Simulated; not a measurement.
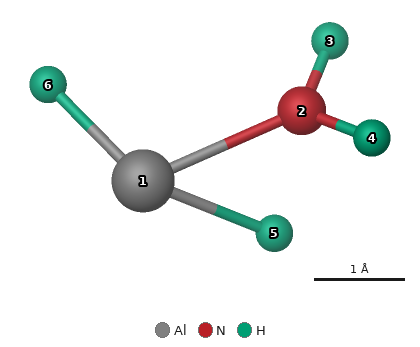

Fig. 1: The starting structure (ball-and-stick view, seen at a tilt; atoms are numbered from 1 in the order of the input). Sticks mark near contacts. Bond lengths as drawn: Al–H 1.63 to 1.73 Å, Al–N 1.97 Å and H–N 1.03 to 1.04 Å.

## AlNH4: molecular dynamics (part 1 of 5)

System: AlNH4.
Method: RKS revPBE/def2-SVPD.

It belongs to a series of runs on one base structure; here: dynamics from the highest image of the converged band. Figures and captions count atoms from 1; the log counts them from 0 in places.

Input file:
```yaml
crystal:
  periodic: [false, false, false]
  atoms:
    - { symbol: Al, position_ang: [0.462717, -0.362818, -0.35258] }
    - { symbol: "N", position_ang: [1.047226, -0.039103, 1.498759] }
    - { symbol: H, position_ang: [0.564131, 0.378722, 2.314338] }
    - { symbol: H, position_ang: [1.945502, -0.426341, 1.809164] }
    - { symbol: H, position_ang: [1.674108, 0.641224, 0.370554] }
    - { symbol: H, position_ang: [-1.158586, -0.191682, -0.333834] }
basis:
  gaussian: { orbitals: def2-SVPD }
hamiltonian:
  xc: revpbe
md:
  timestep: 0.5
  n_steps: 200
  ensemble: nve
  temperature: 100.0
  initial_velocities: maxwell_boltzmann
  seed: 7013
```

Machine: 2 threads of Intel Xeon @ 2.50GHz (Skylake/Cascade Lake), 12 GiB of memory available, shared host.

Command:
```bash
dft run input.yaml --threads 2 --pin off --max-ram 3072MiB --backend cpu --events-out ev --progress --plain --runs-dir out
```

Log:
```
Engine: dft, x86_64-unknown-linux-gnu
Functional definition: revPBE
  parameter kappa = 1.245
  parameter beta = 0.06672455060314922
  exchange = pbe_x(kappa = kappa, mu = beta*pi^2/3)
  correlation = pbe_c(beta = beta)
660 factors; their error is unknown
mean field evaluation 1: about -8134.3165 eV, gradient 6.6e1 eV
mean field evaluation 2: about -8058.7242 eV, gradient 1.5e2 eV
mean field evaluation 4: about -8142.5931 eV, gradient 2.2e1 eV
mean field evaluation 8: about -8144.9586 eV, gradient 2.6e-1 eV
mean field evaluation 16: about -8144.9173 eV, gradient 9.2e-5 eV
mean field -8144.91726342 eV, -299.3201886076 hartree, gradient 1.3e-5 eV, S^2 0.000000; 0 other end points of the search recorded, 0 dependent functions left out
the calculation of the forces begins
reference -8144.91732197 eV, -299.3201907592 hartree; 12, 12 occupied and 64, 64 virtual orbitals, 660 factors
md step     0: t =     0.00 fs  T =   100.0 K  F+E_penalty+E_count = -8144.91726342 eV  E_kin = 0.051704 eV  conserved = -8144.86555942 eV  (29 SCF iters)
these checks for a lower state are left out or cut short: starts, cluster_reference, orbital_swaps, neighbouring_geometries, increment
660 factors; their error is unknown
mean field -8144.91567998 eV, -299.3201304173 hartree, gradient 1.9e-5 eV, S^2 0.000000; 0 other end points of the search recorded, 0 dependent functions left out
the calculation of the forces begins
reference -8144.91573849 eV, -299.3201325674 hartree; 12, 12 occupied and 64, 64 virtual orbitals, 660 factors
md step     1: t =     0.50 fs  T =    97.0 K  F+E_penalty+E_count = -8144.91567998 eV  E_kin = 0.050149 eV  conserved = -8144.86553072 eV  (30 SCF iters)
[... from here on the SCF iterations and repeated set-up lines of each step are left out, up to the last step ...]
md step     2: t =     1.00 fs  T =    88.6 K  F+E_penalty+E_count = -8144.91128549 eV  E_kin = 0.045831 eV  conserved = -8144.86545486 eV  (30 SCF iters)
md step     3: t =     1.50 fs  T =    77.2 K  F+E_penalty+E_count = -8144.90526105 eV  E_kin = 0.039903 eV  conserved = -8144.86535767 eV  (30 SCF iters)
md step     4: t =     2.00 fs  T =    65.4 K  F+E_penalty+E_count = -8144.89911303 eV  E_kin = 0.033837 eV  conserved = -8144.86527576 eV  (30 SCF iters)
md step     5: t =     2.50 fs  T =    55.8 K  F+E_penalty+E_count = -8144.89410988 eV  E_kin = 0.028871 eV  conserved = -8144.86523856 eV  (31 SCF iters)
md step     6: t =     3.00 fs  T =    49.5 K  F+E_penalty+E_count = -8144.89083245 eV  E_kin = 0.025580 eV  conserved = -8144.86525245 eV  (30 SCF iters)
md step     7: t =     3.50 fs  T =    46.0 K  F+E_penalty+E_count = -8144.88907494 eV  E_kin = 0.023777 eV  conserved = -8144.86529807 eV  (30 SCF iters)
md step     8: t =     4.00 fs  T =    44.1 K  F+E_penalty+E_count = -8144.88813653 eV  E_kin = 0.022794 eV  conserved = -8144.86534278 eV  (30 SCF iters)
md step     9: t =     4.50 fs  T =    42.5 K  F+E_penalty+E_count = -8144.88731863 eV  E_kin = 0.021959 eV  conserved = -8144.86535918 eV  (30 SCF iters)
md step    10: t =     5.00 fs  T =    40.6 K  F+E_penalty+E_count = -8144.88635200 eV  E_kin = 0.021015 eV  conserved = -8144.86533689 eV  (30 SCF iters)
md step    11: t =     5.50 fs  T =    39.2 K  F+E_penalty+E_count = -8144.88556647 eV  E_kin = 0.020283 eV  conserved = -8144.86528379 eV  (30 SCF iters)
md step    12: t =     6.00 fs  T =    39.8 K  F+E_penalty+E_count = -8144.88577764 eV  E_kin = 0.020558 eV  conserved = -8144.86521923 eV  (30 SCF iters)
md step    13: t =     6.50 fs  T =    44.1 K  F+E_penalty+E_count = -8144.88799072 eV  E_kin = 0.022826 eV  conserved = -8144.86516446 eV  (30 SCF iters)
md step    14: t =     7.00 fs  T =    54.0 K  F+E_penalty+E_count = -8144.89306387 eV  E_kin = 0.027928 eV  conserved = -8144.86513597 eV  (31 SCF iters)
md step    15: t =     7.50 fs  T =    70.2 K  F+E_penalty+E_count = -8144.90144662 eV  E_kin = 0.036306 eV  conserved = -8144.86514052 eV  (31 SCF iters)
md step    16: t =     8.00 fs  T =    92.6 K  F+E_penalty+E_count = -8144.91306944 eV  E_kin = 0.047895 eV  conserved = -8144.86517421 eV  (30 SCF iters)
md step    17: t =     8.50 fs  T =   120.3 K  F+E_penalty+E_count = -8144.92741290 eV  E_kin = 0.062191 eV  conserved = -8144.86522150 eV  (30 SCF iters)
md step    18: t =     9.00 fs  T =   151.8 K  F+E_penalty+E_count = -8144.94375584 eV  E_kin = 0.078497 eV  conserved = -8144.86525862 eV  (30 SCF iters)
md step    19: t =     9.50 fs  T =   186.2 K  F+E_penalty+E_count = -8144.96155430 eV  E_kin = 0.096295 eV  conserved = -8144.86525928 eV  (30 SCF iters)
md step    20: t =    10.00 fs  T =   223.7 K  F+E_penalty+E_count = -8144.98085581 eV  E_kin = 0.115652 eV  conserved = -8144.86520389 eV  (29 SCF iters)
md step    21: t =    10.50 fs  T =   266.0 K  F+E_penalty+E_count = -8145.00260279 eV  E_kin = 0.137512 eV  conserved = -8144.86509047 eV  (29 SCF iters)
md step    22: t =    11.00 fs  T =   316.7 K  F+E_penalty+E_count = -8145.02866463 eV  E_kin = 0.163723 eV  conserved = -8144.86494184 eV  (29 SCF iters)
md step    23: t =    11.50 fs  T =   380.4 K  F+E_penalty+E_count = -8145.06149520 eV  E_kin = 0.196689 eV  conserved = -8144.86480579 eV  (29 SCF iters)
md step    24: t =    12.00 fs  T =   461.6 K  F+E_penalty+E_count = -8145.10342756 eV  E_kin = 0.238679 eV  conserved = -8144.86474892 eV  (29 SCF iters)
md step    25: t =    12.50 fs  T =   562.6 K  F+E_penalty+E_count = -8145.15571535 eV  E_kin = 0.290864 eV  conserved = -8144.86485158 eV  (29 SCF iters)
md step    26: t =    13.00 fs  T =   681.2 K  F+E_penalty+E_count = -8145.21741983 eV  E_kin = 0.352213 eV  conserved = -8144.86520659 eV  (30 SCF iters)
md step    27: t =    13.50 fs  T =   809.0 K  F+E_penalty+E_count = -8145.28419339 eV  E_kin = 0.418288 eV  conserved = -8144.86590571 eV  (30 SCF iters)
md step    28: t =    14.00 fs  T =   928.9 K  F+E_penalty+E_count = -8145.34722702 eV  E_kin = 0.480267 eV  conserved = -8144.86696005 eV  (30 SCF iters)
md step    29: t =    14.50 fs  T =  1016.3 K  F+E_penalty+E_count = -8145.39356723 eV  E_kin = 0.525458 eV  conserved = -8144.86810907 eV  (29 SCF iters)
md step    30: t =    15.00 fs  T =  1047.9 K  F+E_penalty+E_count = -8145.41041473 eV  E_kin = 0.541783 eV  conserved = -8144.86863206 eV  (28 SCF iters)
md step    31: t =    15.50 fs  T =  1021.1 K  F+E_penalty+E_count = -8145.39554129 eV  E_kin = 0.527952 eV  conserved = -8144.86758921 eV  (29 SCF iters)
md step    32: t =    16.00 fs  T =   975.6 K  F+E_penalty+E_count = -8145.36938217 eV  E_kin = 0.504433 eV  conserved = -8144.86494955 eV  (27 SCF iters)
md step    33: t =    16.50 fs  T =   986.9 K  F+E_penalty+E_count = -8145.37294468 eV  E_kin = 0.510273 eV  conserved = -8144.86267122 eV  (27 SCF iters)
md step    34: t =    17.00 fs  T =  1113.8 K  F+E_penalty+E_count = -8145.43911750 eV  E_kin = 0.575894 eV  conserved = -8144.86322313 eV  (29 SCF iters)
md step    35: t =    17.50 fs  T =  1340.4 K  F+E_penalty+E_count = -8145.55942531 eV  E_kin = 0.693045 eV  conserved = -8144.86638008 eV  (28 SCF iters)
md step    36: t =    18.00 fs  T =  1582.2 K  F+E_penalty+E_count = -8145.68751580 eV  E_kin = 0.818058 eV  conserved = -8144.86945780 eV  (29 SCF iters)
md step    37: t =    18.50 fs  T =  1751.5 K  F+E_penalty+E_count = -8145.77616600 eV  E_kin = 0.905576 eV  conserved = -8144.87059035 eV  (29 SCF iters)
md step    38: t =    19.00 fs  T =  1808.7 K  F+E_penalty+E_count = -8145.80507628 eV  E_kin = 0.935152 eV  conserved = -8144.86992382 eV  (28 SCF iters)
md step    39: t =    19.50 fs  T =  1765.0 K  F+E_penalty+E_count = -8145.78101643 eV  E_kin = 0.912574 eV  conserved = -8144.86844226 eV  (29 SCF iters)
md step    40: t =    20.00 fs  T =  1658.6 K  F+E_penalty+E_count = -8145.72447279 eV  E_kin = 0.857562 eV  conserved = -8144.86691072 eV  (28 SCF iters)
md step    41: t =    20.50 fs  T =  1532.6 K  F+E_penalty+E_count = -8145.65807818 eV  E_kin = 0.792409 eV  conserved = -8144.86566922 eV  (28 SCF iters)
md step    42: t =    21.00 fs  T =  1423.7 K  F+E_penalty+E_count = -8145.60088839 eV  E_kin = 0.736093 eV  conserved = -8144.86479556 eV  (28 SCF iters)
md step    43: t =    21.50 fs  T =  1358.5 K  F+E_penalty+E_count = -8145.56667296 eV  E_kin = 0.702402 eV  conserved = -8144.86427051 eV  (28 SCF iters)
md step    44: t =    22.00 fs  T =  1353.5 K  F+E_penalty+E_count = -8145.56388453 eV  E_kin = 0.699825 eV  conserved = -8144.86405959 eV  (29 SCF iters)
md step    45: t =    22.50 fs  T =  1415.5 K  F+E_penalty+E_count = -8145.59601917 eV  E_kin = 0.731873 eV  conserved = -8144.86414617 eV  (27 SCF iters)
md step    46: t =    23.00 fs  T =  1542.0 K  F+E_penalty+E_count = -8145.66180621 eV  E_kin = 0.797255 eV  conserved = -8144.86455137 eV  (28 SCF iters)
md step    47: t =    23.50 fs  T =  1720.5 K  F+E_penalty+E_count = -8145.75491505 eV  E_kin = 0.889569 eV  conserved = -8144.86534642 eV  (28 SCF iters)
md step    48: t =    24.00 fs  T =  1927.1 K  F+E_penalty+E_count = -8145.86302837 eV  E_kin = 0.996392 eV  conserved = -8144.86663608 eV  (28 SCF iters)
md step    49: t =    24.50 fs  T =  2124.0 K  F+E_penalty+E_count = -8145.96665521 eV  E_kin = 1.098201 eV  conserved = -8144.86845449 eV  (27 SCF iters)
md step    50: t =    25.00 fs  T =  2260.8 K  F+E_penalty+E_count = -8146.03942079 eV  E_kin = 1.168925 eV  conserved = -8144.87049570 eV  (27 SCF iters)
md step    51: t =    25.50 fs  T =  2286.3 K  F+E_penalty+E_count = -8146.05383695 eV  E_kin = 1.182104 eV  conserved = -8144.87173332 eV  (27 SCF iters)
md step    52: t =    26.00 fs  T =  2179.5 K  F+E_penalty+E_count = -8145.99739212 eV  E_kin = 1.126900 eV  conserved = -8144.87049218 eV  (27 SCF iters)
md step    53: t =    26.50 fs  T =  1991.3 K  F+E_penalty+E_count = -8145.89570739 eV  E_kin = 1.029579 eV  conserved = -8144.86612884 eV  (29 SCF iters)
md step    54: t =    27.00 fs  T =  1848.4 K  F+E_penalty+E_count = -8145.81729959 eV  E_kin = 0.955697 eV  conserved = -8144.86160244 eV  (28 SCF iters)
md step    55: t =    27.50 fs  T =  1869.6 K  F+E_penalty+E_count = -8145.82836058 eV  E_kin = 0.966682 eV  conserved = -8144.86167839 eV  (28 SCF iters)
md step    56: t =    28.00 fs  T =  2052.5 K  F+E_penalty+E_count = -8145.92761287 eV  E_kin = 1.061232 eV  conserved = -8144.86638108 eV  (27 SCF iters)
md step    57: t =    28.50 fs  T =  2272.9 K  F+E_penalty+E_count = -8146.04608684 eV  E_kin = 1.175178 eV  conserved = -8144.87090930 eV  (28 SCF iters)
md step    58: t =    29.00 fs  T =  2399.6 K  F+E_penalty+E_count = -8146.11289415 eV  E_kin = 1.240704 eV  conserved = -8144.87219042 eV  (28 SCF iters)
md step    59: t =    29.50 fs  T =  2381.4 K  F+E_penalty+E_count = -8146.10209636 eV  E_kin = 1.231275 eV  conserved = -8144.87082148 eV  (29 SCF iters)
md step    60: t =    30.00 fs  T =  2243.7 K  F+E_penalty+E_count = -8146.02860675 eV  E_kin = 1.160065 eV  conserved = -8144.86854148 eV  (29 SCF iters)
md step    61: t =    30.50 fs  T =  2045.4 K  F+E_penalty+E_count = -8145.92402939 eV  E_kin = 1.057535 eV  conserved = -8144.86649464 eV  (27 SCF iters)
md step    62: t =    31.00 fs  T =  1844.4 K  F+E_penalty+E_count = -8145.81871603 eV  E_kin = 0.953628 eV  conserved = -8144.86508764 eV  (29 SCF iters)
md step    63: t =    31.50 fs  T =  1682.8 K  F+E_penalty+E_count = -8145.73441674 eV  E_kin = 0.870100 eV  conserved = -8144.86431698 eV  (29 SCF iters)
md step    64: t =    32.00 fs  T =  1584.9 K  F+E_penalty+E_count = -8145.68347185 eV  E_kin = 0.819436 eV  conserved = -8144.86403580 eV  (28 SCF iters)
md step    65: t =    32.50 fs  T =  1559.8 K  F+E_penalty+E_count = -8145.67057684 eV  E_kin = 0.806471 eV  conserved = -8144.86410536 eV  (28 SCF iters)
md step    66: t =    33.00 fs  T =  1605.7 K  F+E_penalty+E_count = -8145.69469945 eV  E_kin = 0.830225 eV  conserved = -8144.86447423 eV  (28 SCF iters)
md step    67: t =    33.50 fs  T =  1711.0 K  F+E_penalty+E_count = -8145.74986657 eV  E_kin = 0.884665 eV  conserved = -8144.86520161 eV  (27 SCF iters)
md step    68: t =    34.00 fs  T =  1852.9 K  F+E_penalty+E_count = -8145.82445635 eV  E_kin = 0.958038 eV  conserved = -8144.86641809 eV  (28 SCF iters)
md step    69: t =    34.50 fs  T =  1995.0 K  F+E_penalty+E_count = -8145.89966578 eV  E_kin = 1.031477 eV  conserved = -8144.86818923 eV  (27 SCF iters)
md step    70: t =    35.00 fs  T =  2087.2 K  F+E_penalty+E_count = -8145.94936086 eV  E_kin = 1.079140 eV  conserved = -8144.87022061 eV  (27 SCF iters)
md step    71: t =    35.50 fs  T =  2077.7 K  F+E_penalty+E_count = -8145.94570595 eV  E_kin = 1.074241 eV  conserved = -8144.87146519 eV  (27 SCF iters)
md step    72: t =    36.00 fs  T =  1944.4 K  F+E_penalty+E_count = -8145.87556697 eV  E_kin = 1.005348 eV  conserved = -8144.87021923 eV  (27 SCF iters)
md step    73: t =    36.50 fs  T =  1737.1 K  F+E_penalty+E_count = -8145.76403683 eV  E_kin = 0.898162 eV  conserved = -8144.86587527 eV  (27 SCF iters)
md step    74: t =    37.00 fs  T =  1580.4 K  F+E_penalty+E_count = -8145.67862835 eV  E_kin = 0.817123 eV  conserved = -8144.86150550 eV  (27 SCF iters)
md step    75: t =    37.50 fs  T =  1587.5 K  F+E_penalty+E_count = -8145.68265091 eV  E_kin = 0.820801 eV  conserved = -8144.86184968 eV  (27 SCF iters)
md step    76: t =    38.00 fs  T =  1748.5 K  F+E_penalty+E_count = -8145.77071144 eV  E_kin = 0.904037 eV  conserved = -8144.86667441 eV  (27 SCF iters)
md step    77: t =    38.50 fs  T =  1936.0 K  F+E_penalty+E_count = -8145.87204406 eV  E_kin = 1.001003 eV  conserved = -8144.87104124 eV  (27 SCF iters)
md step    78: t =    39.00 fs  T =  2023.5 K  F+E_penalty+E_count = -8145.91821569 eV  E_kin = 1.046208 eV  conserved = -8144.87200811 eV  (28 SCF iters)
md step    79: t =    39.50 fs  T =  1968.6 K  F+E_penalty+E_count = -8145.88820931 eV  E_kin = 1.017851 eV  conserved = -8144.87035785 eV  (28 SCF iters)
md step    80: t =    40.00 fs  T =  1805.6 K  F+E_penalty+E_count = -8145.80149494 eV  E_kin = 0.933550 eV  conserved = -8144.86794478 eV  (28 SCF iters)
md step    81: t =    40.50 fs  T =  1597.6 K  F+E_penalty+E_count = -8145.69196480 eV  E_kin = 0.826009 eV  conserved = -8144.86595559 eV  (28 SCF iters)
md step    82: t =    41.00 fs  T =  1401.3 K  F+E_penalty+E_count = -8145.58928993 eV  E_kin = 0.724533 eV  conserved = -8144.86475704 eV  (28 SCF iters)
md step    83: t =    41.50 fs  T =  1253.1 K  F+E_penalty+E_count = -8145.51215647 eV  E_kin = 0.647917 eV  conserved = -8144.86423903 eV  (28 SCF iters)
md step    84: t =    42.00 fs  T =  1170.0 K  F+E_penalty+E_count = -8145.46905682 eV  E_kin = 0.604914 eV  conserved = -8144.86414246 eV  (28 SCF iters)
md step    85: t =    42.50 fs  T =  1155.6 K  F+E_penalty+E_count = -8145.46176319 eV  E_kin = 0.597488 eV  conserved = -8144.86427536 eV  (28 SCF iters)
md step    86: t =    43.00 fs  T =  1205.9 K  F+E_penalty+E_count = -8145.48811070 eV  E_kin = 0.623502 eV  conserved = -8144.86460848 eV  (28 SCF iters)
md step    87: t =    43.50 fs  T =  1309.9 K  F+E_penalty+E_count = -8145.54253549 eV  E_kin = 0.677270 eV  conserved = -8144.86526594 eV  (27 SCF iters)
md step    88: t =    44.00 fs  T =  1446.7 K  F+E_penalty+E_count = -8145.61445465 eV  E_kin = 0.748015 eV  conserved = -8144.86643942 eV  (28 SCF iters)
md step    89: t =    44.50 fs  T =  1581.4 K  F+E_penalty+E_count = -8145.68586749 eV  E_kin = 0.817655 eV  conserved = -8144.86821212 eV  (28 SCF iters)
md step    90: t =    45.00 fs  T =  1664.8 K  F+E_penalty+E_count = -8145.73100636 eV  E_kin = 0.860768 eV  conserved = -8144.87023851 eV  (28 SCF iters)
md step    91: t =    45.50 fs  T =  1646.8 K  F+E_penalty+E_count = -8145.72281063 eV  E_kin = 0.851449 eV  conserved = -8144.87136170 eV  (28 SCF iters)
md step    92: t =    46.00 fs  T =  1510.6 K  F+E_penalty+E_count = -8145.65089829 eV  E_kin = 0.781052 eV  conserved = -8144.86984615 eV  (28 SCF iters)
md step    93: t =    46.50 fs  T =  1314.9 K  F+E_penalty+E_count = -8145.54521492 eV  E_kin = 0.679848 eV  conserved = -8144.86536704 eV  (28 SCF iters)
md step    94: t =    47.00 fs  T =  1188.3 K  F+E_penalty+E_count = -8145.47580452 eV  E_kin = 0.614380 eV  conserved = -8144.86142416 eV  (28 SCF iters)
md step    95: t =    47.50 fs  T =  1233.7 K  F+E_penalty+E_count = -8145.50035590 eV  E_kin = 0.637868 eV  conserved = -8144.86248826 eV  (27 SCF iters)
md step    96: t =    48.00 fs  T =  1423.2 K  F+E_penalty+E_count = -8145.60332211 eV  E_kin = 0.735835 eV  conserved = -8144.86748727 eV  (28 SCF iters)
md step    97: t =    48.50 fs  T =  1623.0 K  F+E_penalty+E_count = -8145.71048630 eV  E_kin = 0.839143 eV  conserved = -8144.87134295 eV  (28 SCF iters)
md step    98: t =    49.00 fs  T =  1717.2 K  F+E_penalty+E_count = -8145.75953710 eV  E_kin = 0.887864 eV  conserved = -8144.87167312 eV  (28 SCF iters)
md step    99: t =    49.50 fs  T =  1679.5 K  F+E_penalty+E_count = -8145.73809047 eV  E_kin = 0.868379 eV  conserved = -8144.86971098 eV  (28 SCF iters)
md step   100: t =    50.00 fs  T =  1552.3 K  F+E_penalty+E_count = -8145.67001993 eV  E_kin = 0.802601 eV  conserved = -8144.86741886 eV  (28 SCF iters)
md step   101: t =    50.50 fs  T =  1395.5 K  F+E_penalty+E_count = -8145.58735200 eV  E_kin = 0.721510 eV  conserved = -8144.86584181 eV  (28 SCF iters)
md step   102: t =    51.00 fs  T =  1254.1 K  F+E_penalty+E_count = -8145.51350135 eV  E_kin = 0.648416 eV  conserved = -8144.86508489 eV  (28 SCF iters)
md step   103: t =    51.50 fs  T =  1151.7 K  F+E_penalty+E_count = -8145.46031461 eV  E_kin = 0.595488 eV  conserved = -8144.86482664 eV  (28 SCF iters)
md step   104: t =    52.00 fs  T =  1097.2 K  F+E_penalty+E_count = -8145.43203874 eV  E_kin = 0.567278 eV  conserved = -8144.86476033 eV  (28 SCF iters)
md step   105: t =    52.50 fs  T =  1092.5 K  F+E_penalty+E_count = -8145.42964899 eV  E_kin = 0.564869 eV  conserved = -8144.86477987 eV  (28 SCF iters)
md step   106: t =    53.00 fs  T =  1136.3 K  F+E_penalty+E_count = -8145.45248619 eV  E_kin = 0.587517 eV  conserved = -8144.86496955 eV  (28 SCF iters)
md step   107: t =    53.50 fs  T =  1221.6 K  F+E_penalty+E_count = -8145.49713876 eV  E_kin = 0.631624 eV  conserved = -8144.86551497 eV  (28 SCF iters)
md step   108: t =    54.00 fs  T =  1331.2 K  F+E_penalty+E_count = -8145.55488069 eV  E_kin = 0.688291 eV  conserved = -8144.86658972 eV  (28 SCF iters)
md step   109: t =    54.50 fs  T =  1433.8 K  F+E_penalty+E_count = -8145.60950820 eV  E_kin = 0.741322 eV  conserved = -8144.86818598 eV  (28 SCF iters)
md step   110: t =    55.00 fs  T =  1486.2 K  F+E_penalty+E_count = -8145.63827693 eV  E_kin = 0.768434 eV  conserved = -8144.86984318 eV  (28 SCF iters)
md step   111: t =    55.50 fs  T =  1449.4 K  F+E_penalty+E_count = -8145.61982057 eV  E_kin = 0.749393 eV  conserved = -8144.87042781 eV  (28 SCF iters)
md step   112: t =    56.00 fs  T =  1320.2 K  F+E_penalty+E_count = -8145.55121122 eV  E_kin = 0.682584 eV  conserved = -8144.86862689 eV  (28 SCF iters)
md step   113: t =    56.50 fs  T =  1161.0 K  F+E_penalty+E_count = -8145.46507904 eV  E_kin = 0.600287 eV  conserved = -8144.86479213 eV  (28 SCF iters)
md step   114: t =    57.00 fs  T =  1080.1 K  F+E_penalty+E_count = -8145.42067350 eV  E_kin = 0.558456 eV  conserved = -8144.86221740 eV  (28 SCF iters)
md step   115: t =    57.50 fs  T =  1144.8 K  F+E_penalty+E_count = -8145.45577798 eV  E_kin = 0.591886 eV  conserved = -8144.86389183 eV  (27 SCF iters)
```

Run time: the revPBE/def2-SVPD dynamics run behind this (6 atoms in its input) took 2.7 min on 2 threads of Intel Xeon Platinum 8259CL (Skylake/Cascade Lake). The machine was shared, so the time is rough. The program was a development build.
